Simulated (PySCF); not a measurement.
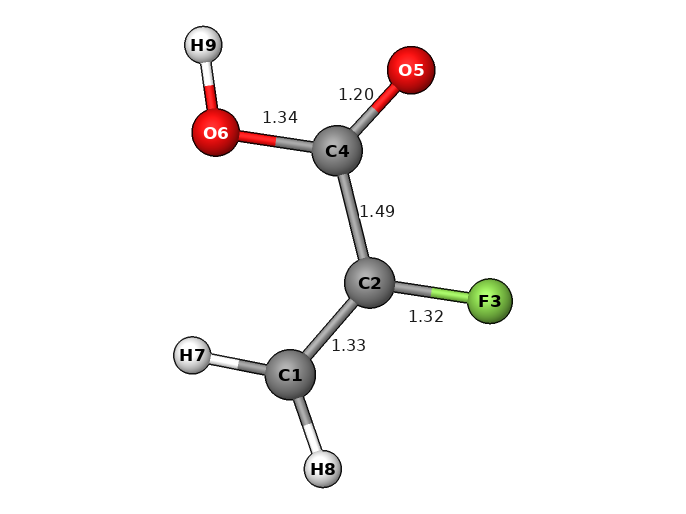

Bond lengths are marked in Å; every bond is drawn as one stick. The computed structure is the end point of a PBE0-D3(BJ)/def2-SVP optimisation. No frequency run is at hand to confirm it as a minimum.

### Which of the marked bonds are single, double, triple or aromatic?

C1–C2 double; C2–F3 single; C2–C4 single; C4–O5 double; C4–O6 single.

### Give the structure as SMILES.

C=C(F)C(=O)O

Run time: the PBE0-D3(BJ)/def2-SVP geometry optimisation behind this (9 atoms in its input) needed 46 s (wall time) on one thread (processor not recorded).
